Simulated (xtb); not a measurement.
Frequency calculation, with input and output: C3H5FSi

The run: frequency calculation of C3H5FSi, SMILES FC1=CC1[SiH3]. Method and program: GFN1-xTB (xtb 6.7.1).

The geometry was optimised with GFN1-xTB.

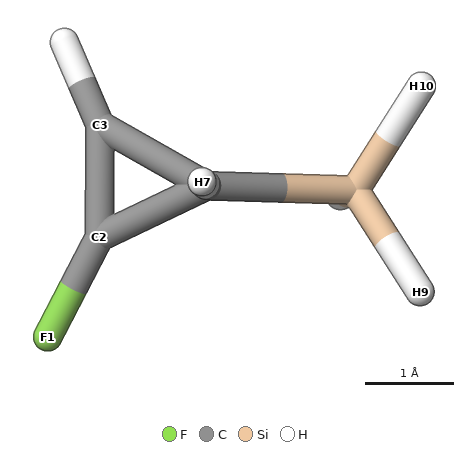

**Figure 1.** The input geometry (stick view, seen on its broad side; atoms are numbered from 1 in the order of the input).

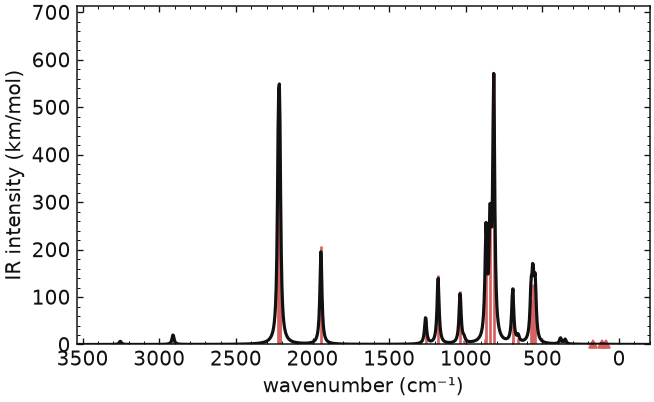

**Figure 2.** Harmonic infrared spectrum, unscaled: sticks (degenerate modes added up, dark ones marked on the axis) with a Lorentzian envelope of 16 cm⁻¹ full width, scaled to the tallest stick. 24 modes from 84 to 3254 cm⁻¹, none imaginary. The strongest line is at 818 cm⁻¹ (571 km/mol).

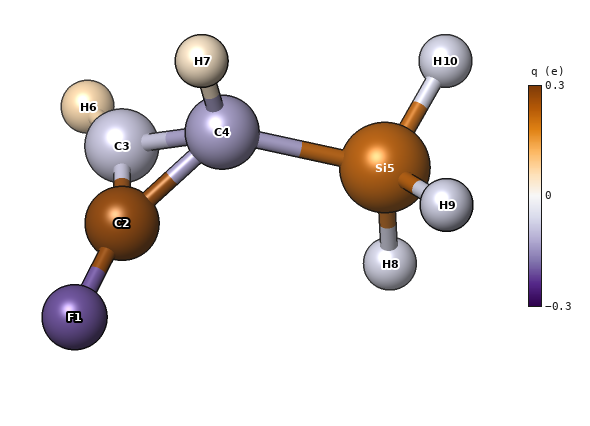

**Figure 3.** Mulliken charges, as the colour of each atom (ball-and-stick view, seen at a tilt; atoms are numbered from 1 in the order of the input). By element: F −0.21, C −0.13 to +0.28, Si +0.24 and H −0.07 to +0.07 e.

The input that produced these results follows, with the program's output.

Input (struc.xyz):
```
10

F     -1.634234    -1.097089     1.809171
C     -0.576182    -0.986315     1.056638
C      0.685231    -1.157684     0.880286
C     -0.138641    -0.536024    -0.312240
Si     0.054313     1.274798    -0.782457
H      1.660847    -1.471526     1.175345
H     -0.370670    -1.264319    -1.105231
H      0.352568     2.042027     0.413474
H     -1.168344     1.766183    -1.393838
H      1.135094     1.429949    -1.741158
```

File .CHRG:
```
0
```

File .UHF:
```
0
```

File xcontrol:
```
$symmetry
   desy=0.3
$end
```

Command:
```bash
xtb --hess -I xcontrol --gfn 1 -- struc.xyz > xtb.out
```

The program's output:
```
* xtb version 6.7.1
   ID    Z sym.   atoms
    1    9 F      1
    2    6 C      2-4
    3   14 Si     5
    4    1 H      6-10

           -------------------------------------------------
          |                Calculation Setup                |
           -------------------------------------------------

          program call               : xtb --hess -I xcontrol --gfn 1 -- struc.xyz
          coordinate file            : struc.xyz
          omp threads                :                     1

           -------------------------------------------------
          |                 G F N 1 - x T B                 |
           -------------------------------------------------

      * Hamiltonian:
        H0-scaling (s, p, d)           1.850000    2.250000    2.000000
        zeta-weighting                 0.000000
      * Dispersion:
        s8                             2.400000
        a1                             0.630000
        a2                             5.000000
        s9                             0.000000
      * Repulsion:
        kExp                           1.500000
        rExp                           1.000000
      * Coulomb:
        alpha                          2.000000
        third order                    atomic
        anisotropic                    false
      * Halogen bond correction:
        rad-scale                      1.300000
        damping                        0.440000

          ...................................................
          :                      SETUP                      :
          :.................................................:
          :  # basis functions                  36          :
          :  # atomic orbitals                  35          :
          :  # shells                           21          :
          :  # electrons                        28          :
          :  # halogen bonds                     0          :
          :  max. iterations                   250          :
          :  Hamiltonian                  GFN1-xTB          :
          :  restarted?                      false          :
          :  GBSA solvation                  false          :
          :  PC potential                    false          :
          :  electronic temp.          300.0000000     K    :
          :  accuracy                    1.0000000          :
          :  -> integral cutoff          0.2500000E+02      :
          :  -> integral neglect         0.1000000E-07      :
          :  -> SCF convergence          0.1000000E-05 Eh   :
          :  -> wf. convergence          0.2000000E-04 e    :
          :  Broyden damping             0.4000000          :
          :  net charge                          0          :
          :  unpaired electrons                  0          :
          ...................................................

 iter      E             dE          RMSdq      gap      omega  full diag
   1    -16.0276715 -0.160277E+02  0.846E+00    4.79       0.0  T
   2    -16.0884520 -0.607805E-01  0.489E+00    4.63       1.0  T
   3    -16.0801779  0.827414E-02  0.221E+00    4.78       1.0  T
   4    -16.0984886 -0.183107E-01  0.267E-01    4.58       1.0  T
   5    -16.0987943 -0.305770E-03  0.621E-02    4.60       1.0  T
   6    -16.0988176 -0.232814E-04  0.126E-02    4.60       2.5  T
   7    -16.0988183 -0.697724E-06  0.418E-03    4.60       7.6  T
   8    -16.0988183 -0.142688E-07  0.469E-04    4.60      67.4  T
   9    -16.0988183 -0.483585E-09  0.122E-04    4.60     259.0  T
  10    -16.0988183 -0.486011E-10  0.184E-05    4.60    1722.0  T

   *** convergence criteria satisfied after 10 iterations ***

         #    Occupation            Energy/Eh            Energy/eV
      -------------------------------------------------------------
         1        2.0000           -0.8896515             -24.2087
       ...           ...                  ...                  ...
         8        2.0000           -0.5727864             -15.5863
         9        2.0000           -0.5194286             -14.1344
        10        2.0000           -0.4880416             -13.2803
        11        2.0000           -0.4821872             -13.1210
        12        2.0000           -0.4754164             -12.9367
        13        2.0000           -0.4620953             -12.5743
        14        2.0000           -0.4203731             -11.4389 (HOMO)
        15                         -0.2512113              -6.8358 (LUMO)
        16                         -0.2023454              -5.5061
        17                         -0.1836891              -4.9984
        18                         -0.1820967              -4.9551
        19                         -0.1602829              -4.3615
       ...                                ...                  ...
        35                          1.4037211              38.1972
      -------------------------------------------------------------
                  HL-Gap            0.1691618 Eh            4.6031 eV
             Fermi-level           -0.3357922 Eh           -9.1374 eV

 SCC (total)                   0 d,  0 h,  0 min,  0.023 sec
 SCC setup                      ...        0 min,  0.000 sec (  0.704%)
 Dispersion                     ...        0 min,  0.000 sec (  0.300%)
 classical contributions        ...        0 min,  0.000 sec (  0.114%)
 integral evaluation            ...        0 min,  0.006 sec ( 24.126%)
 iterations                     ...        0 min,  0.006 sec ( 25.982%)
 molecular gradient             ...        0 min,  0.011 sec ( 47.277%)
 printout                       ...        0 min,  0.000 sec (  1.355%)

         :::::::::::::::::::::::::::::::::::::::::::::::::::::
         ::                     SUMMARY                     ::
         :::::::::::::::::::::::::::::::::::::::::::::::::::::
         :: total energy             -15.926373466859 Eh    ::
         :: gradient norm              0.000060074824 Eh/a0 ::
         :: HOMO-LUMO gap              4.603126671168 eV    ::
         ::.................................................::
         :: SCC energy               -16.098818331725 Eh    ::
         :: -> electrostatic           0.017021628108 Eh    ::
         :: repulsion energy           0.175590617268 Eh    ::
         :: dispersion energy         -0.003145752402 Eh    ::
         :: halogen bond corr.         0.000000000000 Eh    ::
         :: add. restraining           0.000000000000 Eh    ::
         :: total charge              -0.000000000000 e     ::
         :::::::::::::::::::::::::::::::::::::::::::::::::::::

           -------------------------------------------------
          |                Numerical Hessian                |
           -------------------------------------------------
step length          :   0.00500
SCC accuracy         :   0.30000
Hessian scale factor :   1.00000
frozen atoms in %    :   0.00000    0
RMS gradient         :   0.00006
estimated CPU  time      0.02 min

writing file <hessian>.

 projected vibrational frequencies (cm⁻¹)
eigval :       -0.00    -0.00    -0.00     0.00     0.00     0.00
eigval :       84.39   113.19   172.59   352.15   382.70   547.75
eigval :      562.43   574.61   658.63   694.32   818.20   841.71
eigval :      868.01   877.75  1011.82  1037.50  1181.15  1262.91
eigval :     1945.44  2213.13  2215.24  2223.14  2909.97  3254.28
           -------------------------------------------------
          |                Property Printout                |
           -------------------------------------------------

    * Orbital Energies and Occupations

         #    Occupation            Energy/Eh            Energy/eV
      -------------------------------------------------------------
         1        2.0000           -0.8896516             -24.2087
         2        2.0000           -0.6990455             -19.0220
         3        2.0000           -0.6500689             -17.6893
         4        2.0000           -0.6363309             -17.3154
         5        2.0000           -0.6204434             -16.8831
         6        2.0000           -0.6024945             -16.3947
         7        2.0000           -0.5873759             -15.9833
         8        2.0000           -0.5727865             -15.5863
         9        2.0000           -0.5194287             -14.1344
        10        2.0000           -0.4880417             -13.2803
        11        2.0000           -0.4821872             -13.1210
        12        2.0000           -0.4754164             -12.9367
        13        2.0000           -0.4620953             -12.5743
        14        2.0000           -0.4203731             -11.4389 (HOMO)
        15                         -0.2512113              -6.8358 (LUMO)
        16                         -0.2023452              -5.5061
        17                         -0.1836890              -4.9984
        18                         -0.1820966              -4.9551
        19                         -0.1602829              -4.3615
        20                         -0.1127461              -3.0680
        21                         -0.1086256              -2.9559
        22                         -0.0725946              -1.9754
        23                         -0.0659687              -1.7951
        24                         -0.0589204              -1.6033
        25                         -0.0539627              -1.4684
       ...                                ...                  ...
        35                          1.4037212              38.1972
      -------------------------------------------------------------
                  HL-Gap            0.1691618 Eh            4.6031 eV
             Fermi-level           -0.3357922 Eh           -9.1374 eV

  Mulliken/CM5 charges         n(s)   n(p)   n(d)
     1F    -0.20618 -0.22891   1.820  5.386  0.000
     2C     0.28113  0.29806   0.981  2.737  0.000
     3C    -0.08842 -0.13888   1.047  3.041  0.000
     4C    -0.13403 -0.14841   1.063  3.071  0.000
     5Si    0.23579 -0.06789   1.301  1.940  0.523
     6H     0.07288  0.12783   0.927  0.000  0.000
     7H     0.04098  0.09864   0.959  0.000  0.000
     8H    -0.06853  0.01914   1.069  0.000  0.000
     9H    -0.06570  0.02136   1.066  0.000  0.000
    10H    -0.06793  0.01905   1.068  0.000  0.000

Wiberg/Mayer (AO) data.
largest (>0.10) Wiberg bond orders for each atom

 ---------------------------------------------------------------------------
     #   Z sym  total        # sym  WBO       # sym  WBO       # sym  WBO
 ---------------------------------------------------------------------------
     1   9 F    1.157 --     2 C    0.985     3 C    0.114
     2   6 C    3.872 --     3 C    1.930     1 F    0.985     4 C    0.889
     3   6 C    3.948 --     2 C    1.930     6 H    0.969     4 C    0.837
                             1 F    0.114
     4   6 C    3.869 --     5 Si   1.087     7 H    0.945     2 C    0.889
                             3 C    0.837
     5  14 Si   4.088 --     4 C    1.087     8 H    0.938    10 H    0.937
                             9 H    0.937
     6   1 H    0.992 --     3 C    0.969
     7   1 H    1.007 --     4 C    0.945
     8   1 H    0.989 --     5 Si   0.938
     9   1 H    0.990 --     5 Si   0.937
    10   1 H    0.990 --     5 Si   0.937
 ---------------------------------------------------------------------------

Topologies differ in total number of bonds
Writing topology from bond orders to xtbtopo.mol

 dipole moment from electron density (au)
     X       Y       Z
   0.3707  -0.3716  -0.0589  total (Debye):    1.342

           -------------------------------------------------
          |               Frequency Printout                |
           -------------------------------------------------
 projected vibrational frequencies (cm⁻¹)
eigval :       -0.00    -0.00    -0.00     0.00     0.00     0.00
eigval :       84.39   113.19   172.59   352.15   382.70   547.75
eigval :      562.43   574.61   658.63   694.32   818.20   841.71
eigval :      868.01   877.75  1011.82  1037.50  1181.15  1262.91
Molecule has no symmetry elements
It seems to be the C1 point group
eigval :     1945.44  2213.13  2215.24  2223.14  2909.97  3254.28
 reduced masses (amu)
   1: 20.05   2: 18.41   3: 19.00   4: 15.36   5: 11.31   6: 20.96   7:  2.11   8: 16.20
   9: 11.93  10: 12.59  11: 11.42  12:  7.62  13:  5.34  14:  4.95  15: 11.67  16: 13.12
  17:  2.95  18:  1.87  19:  1.77  20:  3.51  21:  3.43  22: 12.50  23: 11.25  24:  4.11
  25: 11.69  26:  1.55  27:  1.82  28:  2.05  29:  1.79  30:  2.15
 IR intensities (km·mol⁻¹)
   1:  0.25   2:  0.08   3:  0.01   4:  0.07   5:  1.17   6:  0.01   7:  0.14   8:  1.23
   9:  0.46  10: 10.52  11: 13.41  12:121.00  13:127.11  14: 96.83  15: 13.83  16:119.62
  17:571.16  18:246.75  19:231.55  20: 12.34  21:  9.10  22:113.30  23:147.05  24: 58.13
  25:207.10  26:152.32  27:251.55  28:346.81  29: 21.79  30:  7.19
 Raman intensities (Ä⁴*amu⁻¹)
   1:  0.00   2:  0.00   3:  0.00   4:  0.00   5:  0.00   6:  0.00   7:  0.00   8:  0.00
   9:  0.00  10:  0.00  11:  0.00  12:  0.00  13:  0.00  14:  0.00  15:  0.00  16:  0.00
  17:  0.00  18:  0.00  19:  0.00  20:  0.00  21:  0.00  22:  0.00  23:  0.00  24:  0.00
  25:  0.00  26:  0.00  27:  0.00  28:  0.00  29:  0.00  30:  0.00
 output can be read by thermo (or use thermo option).
 writing <g98.out> molden fake output.
 recommended (thermochemical) frequency scaling factor: 1.0
           -------------------------------------------------
          |             Thermodynamic Functions             |
           -------------------------------------------------

c1  symmetry found (for desy threshold:  0.30E+00) used in thermo

          ...................................................
          :                      SETUP                      :
          :.................................................:
          :  # frequencies                          24      :
          :  # imaginary freq.                       0      :
          :  linear?                             false      :
          :  only rotor calc.                    false      :
          :  symmetry                               c1      :
          :  rotational number                       1      :
          :  scaling factor                  1.0000000      :
          :  rotor cutoff                   50.0000000 cm⁻¹ :
          :  imag. cutoff                  -20.0000000 cm⁻¹ :
          :.................................................:

    mode    ω/cm⁻¹     T·S(HO)/kcal·mol⁻¹    T·S(FR)/kcal·mol⁻¹   T·S(vib)
   ------------------------------------------------------------------------
       1     84.39    -1.12882 ( 89.03%)    -0.90116 ( 10.97%)    -1.10384
       2    113.19    -0.95807 ( 96.33%)    -0.81425 (  3.67%)    -0.95280
       3    172.59    -0.71768 ( 99.30%)    -0.68938 (  0.70%)    -0.71749
   ------------------------------------------------------------------------

   temp. (K)  partition function   enthalpy   heat capacity  entropy
                                   cal/mol     cal/K/mol   cal/K/mol   J/K/mol
 298.15  VIB   26.5                 2458.394     17.199     14.655
         ROT  0.139E+06              888.752      2.981     26.518
         INT  0.369E+07             3347.147     20.180     41.173
         TR   0.801E+27             1481.254      4.968     39.324
         TOT                        4828.4006    25.1484    80.4975   336.8017

       T/K    H(0)-H(T)+PV         H(T)/Eh          T*S/Eh         G(T)/Eh
   ------------------------------------------------------------------------
    298.15    0.769455E-02    0.687563E-01    0.382470E-01    0.305094E-01
   ------------------------------------------------------------------------

         :::::::::::::::::::::::::::::::::::::::::::::::::::::
         ::                  THERMODYNAMIC                  ::
         :::::::::::::::::::::::::::::::::::::::::::::::::::::
         :: total free energy         -15.895864115678 Eh   ::
         ::.................................................::
         :: total energy              -15.926373466860 Eh   ::
         :: zero point energy           0.061061782423 Eh   ::
         :: G(RRHO) w/o ZPVE           -0.030552431241 Eh   ::
         :: G(RRHO) contrib.            0.030509351182 Eh   ::
         :::::::::::::::::::::::::::::::::::::::::::::::::::::

           -------------------------------------------------
          | TOTAL ENERGY              -15.926373466860 Eh   |
          | TOTAL ENTHALPY            -15.857617138369 Eh   |
          | TOTAL FREE ENERGY         -15.895864115678 Eh   |
          | GRADIENT NORM               0.000060081876 Eh/α |
          | HOMO-LUMO GAP               4.603126289953 eV   |
           -------------------------------------------------

------------------------------------------------------------------------
------------------------------------------------------------------------
 total:
 *  cpu-time:     0 d,  0 h,  0 min,  1.117 sec
 * ratio c/w:     0.984 speedup
 SCF:
 *  cpu-time:     0 d,  0 h,  0 min,  0.023 sec
 * ratio c/w:     0.959 speedup
 analytical hessian:
 *  cpu-time:     0 d,  0 h,  0 min,  1.076 sec
 * ratio c/w:     0.985 speedup
```

Standard error:
```
normal termination of xtb
```

Key numbers:

| quantity | value |
| --- | --- |
| outcome | converged |
| electrons treated | 28 |
| total energy | −15.926373 hartree |
| dispersion energy | −0.003146 hartree |
| basis functions | 36 |
| HOMO | −11.44 eV |
| LUMO | −6.84 eV |
| zero-point energy | 0.061062 hartree |
| dipole moment | 1.34 D |
| wavenumbers, lowest and highest | 84 and 3254 cm⁻¹ |
| hardware | 1 thread of Intel Xeon @ 2.50GHz (Skylake/Cascade Lake), 189 GiB of memory available, shared host |
| wall time | 1.3 s |
| peak memory | 0.072 GiB |
